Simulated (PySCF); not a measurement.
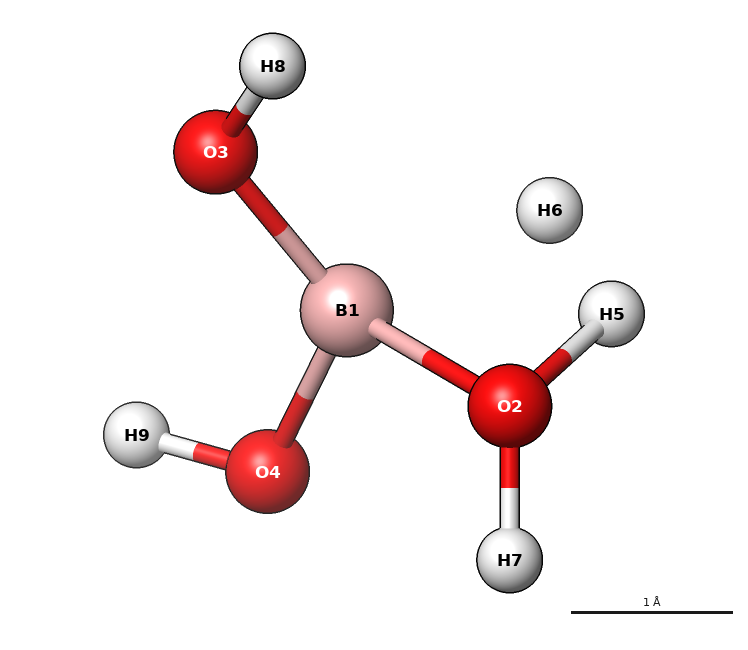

The picture comes from a calculation with PySCF.

Atoms carry their numbers in the input. Geometry: start.

**How are the neighbours of atom 3 arranged?**

O3 has 2 neighbours (B1 at 1.36, H8 at 0.95 Å); the arrangement is bent.

**How are the neighbours of atom 2 arranged?**

O2 has 3 neighbours (B1 at 1.59, H5 at 1.25, H7 at 0.96 Å); the arrangement is trigonal pyramidal.

**What is the geometry at O4?**

O4 has 2 neighbours (B1 at 1.37, H9 at 0.96 Å); the arrangement is bent.

The PBE0-D4/def2-SVP run behind this (9 atoms in its input) took 66 s of wall time on 4 threads of Arm Neoverse V1. The host was shared, so the time is rough.
